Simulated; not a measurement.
# Vibrational modes of Zr₂CF₂

A single layer of Zr₂CF₂ with a hexagonal cell, 5.1 Å from its lowest to its highest nuclei. Drawn are three of the zone-centre modes. The arrows give direction and relative size of each atom's displacement. Modes computed with PBE by linear response.

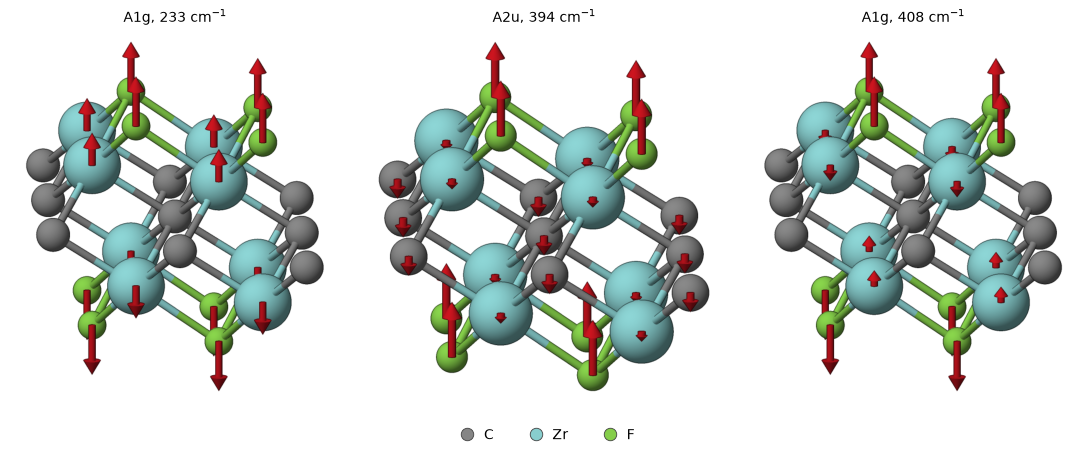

The A1g mode at 233 cm⁻¹: the C atom stays at rest and the Zr atoms and the F atoms move. The A2u mode at 394 cm⁻¹: F has 83 % of the kinetic energy. The A1g mode at 408 cm⁻¹: the C atom stays at rest and the Zr atoms and the F atoms move.

Run time: 1.9 min on 4 threads of Arm Neoverse V2, shared host (DFPT phonons, PBE, Zr2CF2, 5 atoms, k-mesh 12×12×1, cutoff 420 eV).
